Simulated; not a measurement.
# Bands by layer and vacuum level of the (110) face of zinc-blende AlP (30-atom slab), part 3 of 3

How far below the vacuum do the levels of the (110) face of zinc-blende AlP (30-atom slab) lie, and where along the normal do they sit?

DFT, PBEsol, plane-wave PAW, scalar-relativistic; PAW set soft_1.

So far, gap on the k-mesh (eV): step 2 (relaxation) 1.08.

## 3. Layer-resolved bands, DOS and potential (continued)

The planar mean, electrostatic potential oscillates, so the rows of the table below give means over windows of 2.01 Å about each position, cut where the curve ends. Its maxima inside the range that stand out by 2 % of the span (Å: eV): 7.8: -0.612, 10.0: 0.649, 11.9: 0.350, 13.9: 0.465, 15.8: 0.382, 17.8: 0.396, 19.7: 0.376, 21.7: 0.376, 23.5: 0.396, 25.6: 0.382, 27.4: 0.465, 29.4: 0.350, 31.3: 0.649, 33.6: -0.612. Its first 14 minima: 7.0: -3.82, 9.0: -4.64, 10.9: -4.24, 12.9: -4.25, 14.8: -4.23, 16.8: -4.26, 18.8: -4.25, 20.7: -4.26, 22.5: -4.25, 24.5: -4.26, 26.6: -4.23, 28.4: -4.25, 30.4: -4.24, 32.3: -4.64.

From the valence-band maximum. Table of planar mean, electrostatic potential by z; means over each step:

| z (Å) | planar mean, electrostatic potential (eV) |
| --- | --- |
| 1.00 | 5.71 |
| 3.01 | 5.71 |
| 5.02 | 5.38 |
| 7.03 | -1.12 |
| 9.04 | -2.82 |
| 11.05 | -2.20 |
| 13.06 | -2.27 |
| 15.07 | -2.27 |
| 17.08 | -2.32 |
| 19.09 | -2.35 |
| 21.10 | -2.37 |
| 23.11 | -2.39 |
| 25.12 | -2.39 |
| 27.13 | -2.41 |
| 29.14 | -2.37 |
| 31.15 | -2.41 |
| 33.16 | -2.66 |
| 35.17 | 1.77 |
| 37.18 | 5.68 |
| 39.20 | 5.71 |

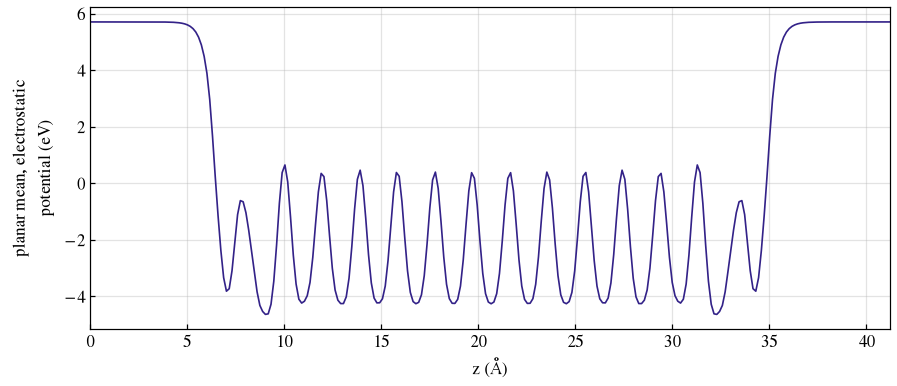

Planar mean, electrostatic potential, plotted against z.

The intensity has structure finer than the step of the table below, so its rows give means over 2 eV, whole bins alone (the curve runs from -13.3 to 1.42 eV). Peaks (eV: height): P K-beta -1.4: 100.0; P K-beta, E along x -1.5: 99.4; P K-beta, E along y -1.3: 99.2; P K-beta, E along z -1.3: 102; P L2,3 -9.6: 99.9.

Shapes are the site's partial DOS without matrix elements, which overweights lines from ligand s bands. Table of intensity by emission energy less the core level's binding energy, zero at the valence-band maximum; means over each step; 7 of 10 lines; values in % of the unpolarised maximum:

| emission energy less the core level's binding energy (eV) | P K-beta | P K-beta, E along x | P K-beta, E along y | P K-beta, E along z | P L2,3 | Al K-beta | Al K-beta, E along x |
| --- | --- | --- | --- | --- | --- | --- | --- |
| -12 | 0.996 | 0.998 | 0.985 | 1.00 | 13.3 | 9.65 | 9.89 |
| -10 | 2.38 | 2.35 | 2.34 | 2.44 | 75.9 | 43.3 | 44.8 |
| -8 | 2.98 | 3.03 | 2.98 | 2.92 | 24.1 | 17.9 | 19.3 |
| -6 | 18.5 | 19.2 | 19.0 | 17.2 | 4.76 | 13.8 | 14.2 |
| -4 | 46.5 | 48.4 | 46.1 | 44.9 | 10.0 | 38.8 | 38.6 |
| -2 | 86.3 | 86.9 | 85.0 | 86.9 | 6.54 | 89.7 | 89.6 |
| 0 | 45.9 | 41.3 | 47.3 | 49.0 | 2.23 | 30.3 | 32.9 |

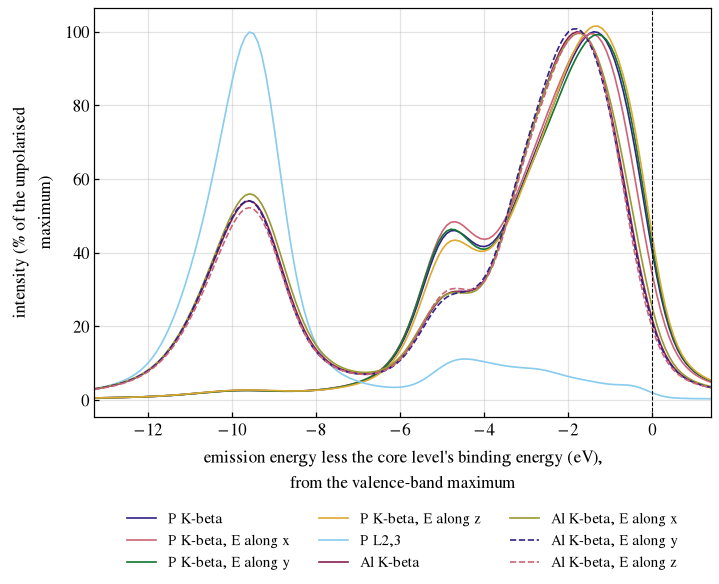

Intensity against emission energy less the core level's binding energy.

Window up to 4.5 eV. Shell moments, by row:

| element | shell | occupied states an atom | centre of occupied part (eV) | rms width of occupied part (eV) | centre up to the window's top (eV) | rms width up to the window's top (eV) |
| --- | --- | --- | --- | --- | --- | --- |
| Al | 3s | 0.8466 | -5.899 | 2.944 | -2.426 | 5.119 |
| Al | 3p | 1.735 | -4.604 | 3.581 | -1.642 | 4.788 |
| P | 3s | 1.355 | -8.875 | 2.341 | -6.807 | 5.059 |
| P | 3p | 3.999 | -2.457 | 1.716 | -1.824 | 2.458 |

Recipe: projected DOS times atomic cross section and asymmetry factor (unpolarised light, 45° from the beam), occupied states only, Fermi edge at 20 K, a Lorentzian width of 0.2 eV growing by 0.08 eV per eV of binding energy, and a resolution of 0.6 eV. Each atom is damped by exp[−depth/(λ cos θ)], θ = 45° from the normal, λ from the universal curve. Curves are cut 10 eV under the photon energy, above any shell that the free atom's threshold puts out of reach, or at the lower edge of the window: 11.2 eV at 21.2 eV, 13.3 eV at 40.8 eV, 13.3 eV at 1486.7 eV, 13.3 eV at 8047.8 eV and 13.3 eV at 9251.7 eV. Matrix elements of the solid and inelastic losses aren't modelled, nor non-dipole terms, which matter above 3 keV.

How the area divides among the shells (%):

| shell | 21.2 eV | 40.8 eV | 1486.7 eV | 8047.8 eV | 9251.7 eV |
| --- | --- | --- | --- | --- | --- |
| Al 3s | 6.2 | 9.6 | 13.9 | 17.5 | 17.6 |
| Al 3p | 7.9 | 14.6 | 3.8 | 1.1 | 1.0 |
| P 3s | 4.9 | 21.8 | 47.7 | 69.5 | 70.7 |
| P 3p | 81.0 | 54.0 | 34.6 | 11.9 | 10.7 |

Regions along c: top from 31.4 to 38.4 Å, middle from 17.6 to 23.7 Å.

The largest force component on a free atom is 0.027 eV/Å, so the atoms are at rest for these settings too.

## 4. Outcome

```json
{
  "ionisation potential": "5.71 eV",
  "electron affinity (Kohn–Sham)": "4.63 eV"
}
```

In words: The valence top of the (110) face of zinc-blende AlP (30-atom slab) lies 5.71 eV below the vacuum and the lowest empty level 4.63 eV. Only the strongest levels a point were stored, too few to count surface states. At 21.2 eV the valence spectrum has its highest listed peaks within 10.8 eV at 1.3 eV (P 3p) and 4.8 eV (P 3p). At 1486.7 eV the valence spectrum has its highest listed peaks within 12.9 eV at 1.4 eV (P 3p), 4.8 eV (mixed, P 3p leading) and 9.6 eV (P 3s). The shell named is the one with most of the intensity, cross sections included, not always the one with most states there. In the main run, from 1486.7 eV towards hard X-rays the P 3s share grows by 23 points, as its cross section falls more slowly with photon energy than those of the shells it gains on. The affinity uses the Kohn–Sham gap, which is too small, so the true affinity is lower and the true ionisation potential usually higher.

Run times and hardware (PBEsol, AlP, 30 atoms, cutoff 420 eV), all on 4 threads of Intel Xeon at 2.50GHz (Skylake/Cascade Lake), shared host:

| run | k-mesh | wall time |
| --- | --- | --- |
| relaxation of atoms | 6×4×1 | 3 min |
| SCF, states at listed k-points and DOS | 8×6×1 | 5.1 min |

[Logs are printed without paths, hosts, clocks, repeated set-up lines and the standing remarks that a program may print on its own settings, such as how far it seeks lower states.]

[Hosts, paths, dates, database ids (printed as entryN), source tags and the programs' standing remarks are cut or masked in the printed files.]

[Maps of the electrostatic potential energy from the program leave out the sawtooth potential of an applied field or a dipole correction, so their vacuum need not be flat; work functions include it.]
